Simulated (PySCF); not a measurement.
## C4H5ClFNO: NMR shielding calculation

The run: NMR shielding calculation of C4H5ClFNO. Method and program: GIAO PBE0/pcSseg-1 NMR shielding, non-relativistic, gas phase (PySCF 2.14.0).

The geometry comes from this level: GFN2-xTB, MD frame at 1000 fs, 300 K. It belongs to a series of runs on one base structure; here: MD frame at 1000 fs, 300 K. Figures and captions count atoms from 1; the log counts them from 0 in places.

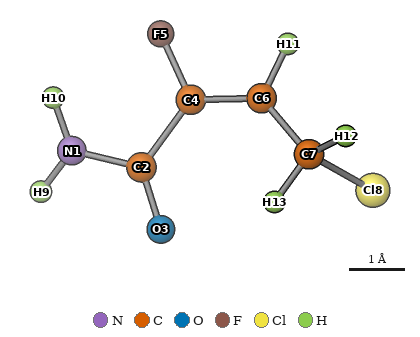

Figure 1. The structure as given in the input (ball-and-stick view, seen at a tilt; atoms are numbered from 1 in the order of the input).

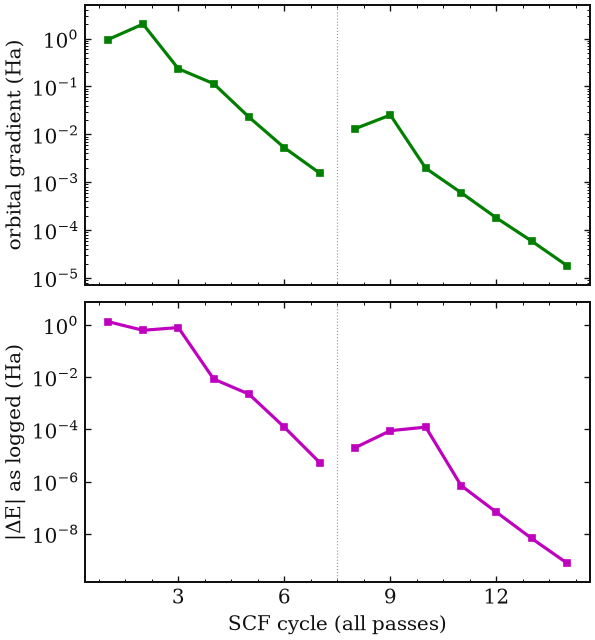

Figure 2. Convergence of the self-consistent field: orbital gradient and size of the energy change against the SCF cycle. The dotted line marks the change from a coarse to the final integration grid. The first 7 cycles use a coarse grid, the final grid takes over at cycle 8, and the field converges after 14 cycles in all.

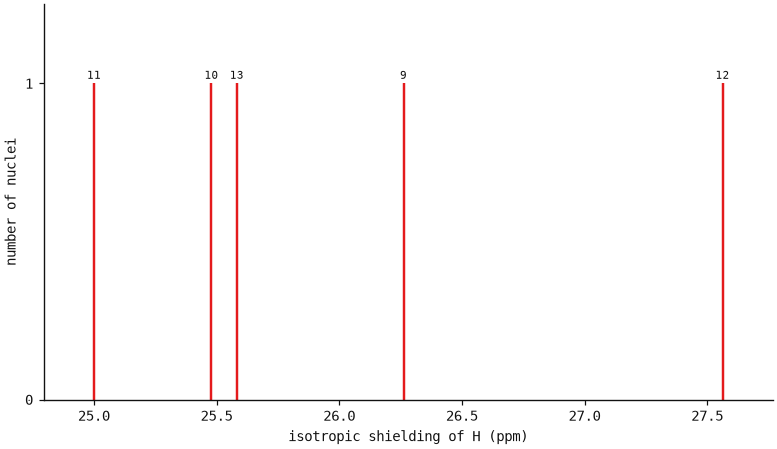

Figure 3. Isotropic shieldings of the hydrogen nuclei in this fixed geometry, labelled by atom number; shielding grows to the right, so chemical shift grows to the left. The least shielded is H11 (25.0 ppm), the most shielded H12 (27.6 ppm).

The input that produced these results follows, with the program's output.

## Input
```
{"job": {"kind": "nmr", "xc": "PBE0", "basis": "pcSseg-1", "pop": false}, "charge": 0, "multiplicity": 1}
N      1.395400    -0.698700     0.007400
C      0.133100    -1.052100     0.221800
O     -0.175700    -2.197600     0.281900
C     -0.789400     0.145500     0.459800
F     -0.237100     1.369300     0.502400
C     -2.135300     0.122400     0.541700
C     -3.094500    -0.934200     0.324200
Cl    -3.717800    -1.632100     1.933700
H      2.093800    -1.422900     0.189300
H      1.638500     0.281300    -0.209800
H     -2.558700     1.096100     0.886100
H     -3.996800    -0.626300    -0.157600
H     -2.516400    -1.779500    -0.026900
```

The first line tells a small driver script what to run in PySCF; the rest is the geometry in Å.

Command:
```bash
OMP_NUM_THREADS=1 python <driver script> task.json out
```

## Log
```
coarse grid: 12304 points
cycle   1  E = -844.5641967275  dE =  1.342e+00  |g| = 9.469e-01  |ddm| = 3.340e+00
cycle   2  E = -843.9430258348  dE =  6.212e-01  |g| = 2.010e+00  |ddm| = 2.802e+00
cycle   3  E = -844.7318802435  dE = -7.889e-01  |g| = 2.345e-01  |ddm| = 2.156e+00
cycle   4  E = -844.7402827393  dE = -8.402e-03  |g| = 1.144e-01  |ddm| = 2.530e-01
cycle   5  E = -844.7425024881  dE = -2.220e-03  |g| = 2.287e-02  |ddm| = 8.662e-02
cycle   6  E = -844.7426224911  dE = -1.200e-04  |g| = 5.265e-03  |ddm| = 2.424e-02
cycle   7  E = -844.7426278266  dE = -5.335e-06  |g| = 1.551e-03  |ddm| = 5.104e-03
final grid: 117248 points
cycle   8  E = -844.8020501154  dE = -1.973e-05  |g| = 1.312e-02  |ddm| = 2.615e-02
cycle   9  E = -844.8019613771  dE =  8.874e-05  |g| = 2.535e-02  |ddm| = 2.814e-02
cycle  10  E = -844.8020825429  dE = -1.212e-04  |g| = 1.964e-03  |ddm| = 1.983e-02
cycle  11  E = -844.8020832447  dE = -7.018e-07  |g| = 6.070e-04  |ddm| = 1.919e-03
cycle  12  E = -844.8020833113  dE = -6.655e-08  |g| = 1.801e-04  |ddm| = 6.154e-04
cycle  13  E = -844.8020833178  dE = -6.576e-09  |g| = 5.892e-05  |ddm| = 1.845e-04
cycle  14  E = -844.8020833186  dE = -7.437e-10  |g| = 1.809e-05  |ddm| = 5.563e-05
converged SCF energy = -844.8020833186

GIAO shielding tensors (ppm)
atom      isotropic    diamagn.    paramagn.     s11        s22        s33       span
  0 N      152.081     324.362    -172.281     58.575    163.943    233.724    175.148
  1 C       29.625     244.671    -215.046    -59.095     55.519     92.451    151.546
  2 O      -50.015     399.314    -449.329   -296.040   -174.799    320.794    616.834
  3 C       21.519     251.376    -229.858    -76.979     62.619     78.916    155.895
  4 F      286.409     477.084    -190.675    231.322    304.065    323.839     92.518
  5 C       54.043     256.959    -202.916    -41.015     55.392    147.750    188.766
  6 C      142.042     245.347    -103.305    103.388    141.771    180.968     77.580
  7 Cl     757.231    1143.258    -386.027    496.662    667.510   1107.521    610.859
  8 H       26.262      29.828      -3.566     22.313     22.945     33.528     11.215
  9 H       25.479      31.910      -6.431     19.849     25.683     30.905     11.057
 10 H       25.000      30.213      -5.213     21.665     24.231     29.105      7.440
 11 H       27.562      26.905       0.658     21.111     27.305     34.270     13.159
 12 H       25.583      27.352      -1.770     20.704     24.944     31.099     10.395
```

## Summary

```csv
quantity,value
outcome,converged
total energy,−844.802083 hartree
HOMO,−7.90 eV
LUMO,−1.89 eV
dipole moment,4.09 D
"isotropic shielding, N",152.1 ppm
"isotropic shielding, C",21.5 to 142.0 ppm
"isotropic shielding, O",−50.0 ppm
"isotropic shielding, F",286.4 ppm
"isotropic shielding, Cl",757.2 ppm
hardware,"1 CPU thread, shared host"
wall time,52 s
peak memory,0.79 GiB
```

Hardware used: one thread of Intel Xeon at 2.5 GHz. The machine was shared with other jobs.
